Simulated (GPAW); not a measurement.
# CH5OSn: property calculation (part 1 of 2)

CH5OSn, multiplicity 2, SMILES [CH3][SnH2][O], computed with PBE/dzp, UKS, scalar-relativistic datasets (GPAW 26.7.0).

The geometry comes from this level: GFN2-xTB.

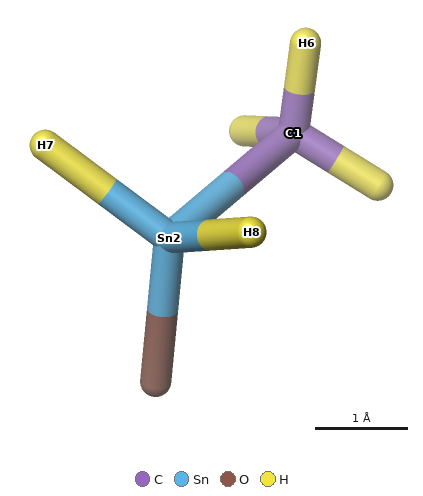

The structure as given in the input (stick view, seen at a tilt; atoms are numbered from 1 in the order of the input). Sticks mark near contacts.

## The input (run.py)
```python
import numpy as np
from ase.io import read
from ase.units import Debye
from gpaw import GPAW

# Atomic positions
mol = read('gs.sdf')
mol.center(vacuum=4.5)
mol.set_initial_magnetic_moments([0.333333, 0.333333, 0.333333, 0.0, 0.0, 0.0, 0.0, 0.0])

# GPAW settings
calc = GPAW(mode='lcao',
            xc='PBE',
            basis='dzp',
            h=0.18,
            symmetry='off',
            maxiter=150,
            occupations={'name': 'fermi-dirac', 'width': 0.0, 'fixmagmom': True},
            txt='-')
mol.calc = calc

energy = mol.get_potential_energy()
print(f'Energy = {energy:.5f} eV')
forces = mol.get_forces()
print('Forces (eV/Ang)')
for symbol, f in zip(mol.symbols, forces):
    print(f'{symbol:2} {f[0]:9.4f} {f[1]:9.4f} {f[2]:9.4f}')
dipole = mol.get_dipole_moment() / Debye
print(f'Dipole = {np.linalg.norm(dipole):.3f} D')
print('Moments:', mol.get_magnetic_moments().round(3))
```

## File gs.sdf
```

     RDKit          3D

  8  7  0  0  0  0  0  0  0  0999 V2000
   -0.9263    0.6834   -0.1842 C   0  0  0  0  0  0  0  0  0  0  0  0
    0.8917   -0.6633    0.1721 Sn  0  0  0  0  0  4  0  0  0  0  0  0
    0.6887   -1.8282   -1.1678 O   0  0  0  0  0  1  0  0  0  0  0  0
   -0.7940    1.1062   -1.1676 H   0  0  0  0  0  0  0  0  0  0  0  0
   -1.7900    0.0400   -0.1268 H   0  0  0  0  0  0  0  0  0  0  0  0
   -0.8905    1.4192    0.6034 H   0  0  0  0  0  0  0  0  0  0  0  0
    0.6476   -1.1900    1.7562 H   0  0  0  0  0  0  0  0  0  0  0  0
    2.1727    0.4327    0.1147 H   0  0  0  0  0  0  0  0  0  0  0  0
  2  1  1  0
  3  2  1  0
  4  1  1  0
  5  1  1  0
  6  1  1  0
  7  2  1  0
  8  2  1  0
M  RAD  1   3   2
M  END
$$$$
```

Launch command:
```bash
python run.py
```

## The program's output
```
__  _  _
 | _ |_)|_||  |
 |__||  | ||/\| - 26.7.0

units:  Angstrom and eV
cores:  1
OpenMP: False

Versions:
  Python: 3.12.14
  ASE:    3.29.0
  Numpy:  2.5.5
  Scipy:  1.18.1
  Libxc:  7.0.0

        _gpaw.cpython-312-aarch64-linux-gnu.so

Input parameters:
  mode=LCAO(),
  basis={'default': 'dzp'},
  h=0.18,
  maxiter=150,
  occupations=Occupations(name='fermi-dirac', width=0.0, fixmagmom=True),
  symmetry=Symmetry(point_group=False, time_reversal=False),
  xc=XC(name='PBE')
         .-------------------------------.
        /|                               |
       / |                               |
      /  |                               |
     /   |                               |
    /    |                               |
   /     |                               |
  /      |                               |
 *       |                               |
 |       |                               |
 |       |         H H                   |
 |       |                H              |
 |       |      H  C  Sn                 |
 |       |                               |
 |       |           O                   |
 |       .-------------------------------.
 |      /                               /
 |     /                               /
 |    /                               /
 |   /                               /
 |  /                               /
 | /                               /
 |/                               /
 *-------------------------------*

Atoms  # Å, Bohr magnetons
|   | symbol |        x |        y |        z |    initial magnetic moments |
|---|--------|----------|----------|----------|-----------------------------|
| 0 |      C | 5.363700 | 7.011600 | 5.483600 | ( 0.0000,  0.0000,  0.3333) |
| 1 |     Sn | 7.181700 | 5.664900 | 5.839900 | ( 0.0000,  0.0000,  0.3333) |
| 2 |      O | 6.978700 | 4.500000 | 4.500000 | ( 0.0000,  0.0000,  0.3333) |
| 3 |      H | 5.496000 | 7.434400 | 4.500200 | ( 0.0000,  0.0000,  0.0000) |
| 4 |      H | 4.500000 | 6.368200 | 5.541000 | ( 0.0000,  0.0000,  0.0000) |
| 5 |      H | 5.399500 | 7.747400 | 6.271200 | ( 0.0000,  0.0000,  0.0000) |
| 6 |      H | 6.937600 | 5.138200 | 7.424000 | ( 0.0000,  0.0000,  0.0000) |
| 7 |      H | 8.462700 | 6.760900 | 5.782500 | ( 0.0000,  0.0000,  0.0000) |

Unit cell  # Å
| periodic |         x |         y |         z |   lengths |    angles |
|----------|-----------|-----------|-----------|-----------|-----------|
|       no | 12.962700 |  0.000000 |  0.000000 | 12.962700 | 90.000000 |
|       no |  0.000000 | 12.247400 |  0.000000 | 12.247400 | 90.000000 |
|       no |  0.000000 |  0.000000 | 11.924000 | 11.924000 | 90.000000 |

Number of symmetries: 1
Symmetry operations  # r_c * U_cc + t_c -> r_c
|   | kind |            matrix            |
|---|------|------------------------------|
| 0 |  E   |  1, 0, 0,  0, 1, 0,  0, 0, 1 |

BZ-sampling:
  Number of BZ points: 1
  Number of IBZ points: 1

  Monkhorst-Pack size: [1, 1, 1]
  Monkhorst-Pack shift: [0, 0, 0]

K-points  # in reciprocal-cell coordinates
|   |                                coordinates |     weight |
|---|--------------------------------------------|------------|
| 0 | (  0.00000000,   0.00000000,   0.00000000) | 1.00000000 |

basis functions: 74
Spin-components: 2 (collinear spins)
Bands:           22
Projectors:      31
Spin-degeneracy: 1
Datatype:        <class 'float'>

  Storage: CPU
  Wave functions: 26_048 bytes (26_048 per core)

Parallelization:
  kpt:    1
  domain: 1
  band:   1

Density:
  Valence electrons: 29.0
  Components: 2
  Grid points: [72 68 68]
  Charge: 0.0  # |e|

Potential:
  Grid points: [72 68 68]

species:
  C:
    name:    Carbon
    Z:       6.0
    valence: 4
    core:    2
    charge:  0.0  # [|e|]
    file:    C.PBE.gz
    compensation charges:
      type: gauss
      rc: 0.20  # [Å]
      lmax: 2
    cutoffs:
      filter: 1.14  # [Å]
      core: 1.14  # [Å]
    projectors
    | kind |    occ | energy [eV] | rcut [Å] |
    |------|--------|-------------|----------|
    |   2s |  2.000 |     -13.751 |    0.635 |
    |   2p |  2.000 |      -5.284 |    0.635 |
    |    s |        |      13.461 |    0.635 |
    |    p |        |      21.927 |    0.635 |
    |    d |        |       0.000 |    0.635 |

    LCAO basis set for C:
      Name: dzp
      File: C.dzp.basis.gz
      Number of radial functions: 5
      Number of spherical harmonics: 13
        l=0, rc=5.5469 Bohr: 2s-sz confined orbital
        l=1, rc=6.6719 Bohr: 2p-sz confined orbital
        l=0, rc=3.0312 Bohr: 2s-dz split-valence wave
        l=1, rc=3.7500 Bohr: 2p-dz split-valence wave
        l=2, rc=6.6719 Bohr: d-type Gaussian polarization
      Number of RI-basis functions 0

  Sn:
    name:    Tin
    Z:       50.0
    valence: 14
    core:    36
    charge:  0.0  # [|e|]
    file:    Sn.PBE.gz
    compensation charges:
      type: gauss
      rc: 0.38  # [Å]
      lmax: 2
    cutoffs:
      filter: 2.23  # [Å]
      core: 2.35  # [Å]
    projectors
    | kind |    occ | energy [eV] | rcut [Å] |
    |------|--------|-------------|----------|
    |   5s |  2.000 |     -10.538 |    1.201 |
    |   5p |  2.000 |      -3.696 |    1.270 |
    |   4d | 10.000 |     -25.845 |    1.185 |
    |    s |        |      16.674 |    1.201 |
    |    p |        |      23.515 |    1.270 |
    |    d |        |       1.367 |    1.185 |

    LCAO basis set for Sn:
      Name: dzp
      File: Sn.dzp.basis.gz
      Number of radial functions: 7
      Number of spherical harmonics: 23
        l=0, rc=7.1250 Bohr: 5s-sz confined orbital
        l=1, rc=9.5469 Bohr: 5p-sz confined orbital
        l=2, rc=4.0625 Bohr: 4d-sz confined orbital
        l=0, rc=4.1250 Bohr: 5s-dz split-valence wave
        l=1, rc=5.6719 Bohr: 5p-dz split-valence wave
        l=2, rc=2.5938 Bohr: 4d-dz split-valence wave
        l=2, rc=9.5469 Bohr: d-type Gaussian polarization
      Number of RI-basis functions 0

  O:
    name:    Oxygen
    Z:       8.0
    valence: 6
    core:    2
    charge:  0.0  # [|e|]
    file:    O.PBE.gz
    compensation charges:
      type: gauss
      rc: 0.21  # [Å]
      lmax: 2
    cutoffs:
      filter: 1.17  # [Å]
      core: 0.83  # [Å]
    projectors
    | kind |    occ | energy [eV] | rcut [Å] |
    |------|--------|-------------|----------|
    |   2s |  2.000 |     -23.961 |    0.688 |
    |   2p |  4.000 |      -9.029 |    0.598 |
    |    s |        |       3.251 |    0.688 |
    |    p |        |      18.182 |    0.598 |
    |    d |        |       0.000 |    0.619 |

    LCAO basis set for O:
      Name: dzp
      File: O.dzp.basis.gz
      Number of radial functions: 5
      Number of spherical harmonics: 13
        l=0, rc=4.3438 Bohr: 2s-sz confined orbital
        l=1, rc=5.3906 Bohr: 2p-sz confined orbital
        l=0, rc=2.2969 Bohr: 2s-dz split-valence wave
        l=1, rc=2.8906 Bohr: 2p-dz split-valence wave
        l=2, rc=5.3906 Bohr: d-type Gaussian polarization
      Number of RI-basis functions 0

  H:
    name:    Hydrogen
    Z:       1.0
    valence: 1
    core:    0
    charge:  0.0  # [|e|]
    file:    H.PBE.gz
    compensation charges:
      type: gauss
      rc: 0.15  # [Å]
      lmax: 2
    cutoffs:
      filter: 0.85  # [Å]
      core: 0.53  # [Å]
    projectors
    | kind |    occ | energy [eV] | rcut [Å] |
    |------|--------|-------------|----------|
    |   1s |  1.000 |      -6.494 |    0.476 |
    |    s |        |      20.717 |    0.476 |
    |    p |        |       0.000 |    0.476 |

    LCAO basis set for H:
      Name: dzp
      File: H.dzp.basis.gz
      Number of radial functions: 3
      Number of spherical harmonics: 5
        l=0, rc=6.4219 Bohr: 1s-sz confined orbital
        l=0, rc=3.6094 Bohr: 1s-dz split-valence wave
        l=1, rc=6.4219 Bohr: p-type Gaussian polarization
      Number of RI-basis functions 0

Reference energy: -171141.624535  # eV

eigensolver:
  <gpaw.new.lcao.eigensolver.LCAOEigensolver object at 0xf8ba060861b0>
density mixing:
  MSR1-Mixer
  Pratt-step length: 0.05
  Maximum mixing coefficient: 0.75
  Old densities: 10
  SVD Regularization: 0.005
  Good broyden scale: 1.0
  Trust region scale: 1.0
  Backstep threshold: 4.0
  History deletion threshold: 6.0
  Fourier metric: weight=20.0, sigma=0.015

occupation numbers:
  Fixed magnetic moment: 1.000
  # Zero width

FastPoissonSolver using
    Stencil: 6*3+1=19 point O(h^6) finite-difference Laplacian
    FFT axes: []
    FST axes: [np.int64(1), np.int64(2), np.int64(0)]

xc functional:
  name: PBE with 2 nearest neighbor stencil
interpolation: tri-quintic # 5. degree polynomial

         .-------------------------------.
        /|                               |
       / |                               |
      /  |                               |
     /   |                               |
    /    |                               |
   /     |                               |
  /      |                               |
 *       |                               |
 |       |                               |
 |       |         H H                   |
 |       |                H              |
 |       |      H  C  Sn                 |
 |       |                               |
 |       |           O                   |
 |       .-------------------------------.
 |      /                               /
 |     /                               /
 |    /                               /
 |   /                               /
 |  /                               /
 | /                               /
 |/                               /
 *-------------------------------*
```

Timing: the GPAW run behind this (8 atoms in its input) took 20 s (wall time) on one thread of Arm Neoverse V2. The host was shared, so the time is rough.
